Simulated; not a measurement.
# BP: electron bands

A single layer of BP with a hexagonal cell, flat; a = 3.214 Å in the plane. The bands below were taken from an HSE06 calculation by the program (a plane-wave cutoff of 420 eV and 6 × 6 × 1 k-points). Dots are the computed points. Zero is the top of the valence band.

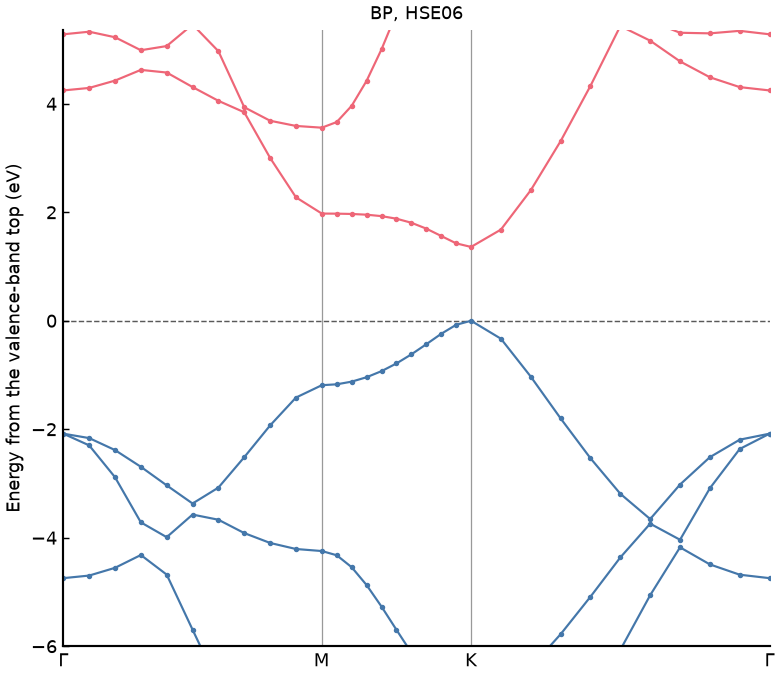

**Where on the path is the highest filled state?** At K.

**Where is the bottom of the conduction band?** At K.

**Is the gap on this path direct, and how large is it?** Direct, 1.36 eV.

Run time: 27 s on 12 threads of Arm Neoverse V2, shared host (SCF and bands, HSE06, BP, 2 atoms, k-mesh 6×6×1, cutoff 420 eV).
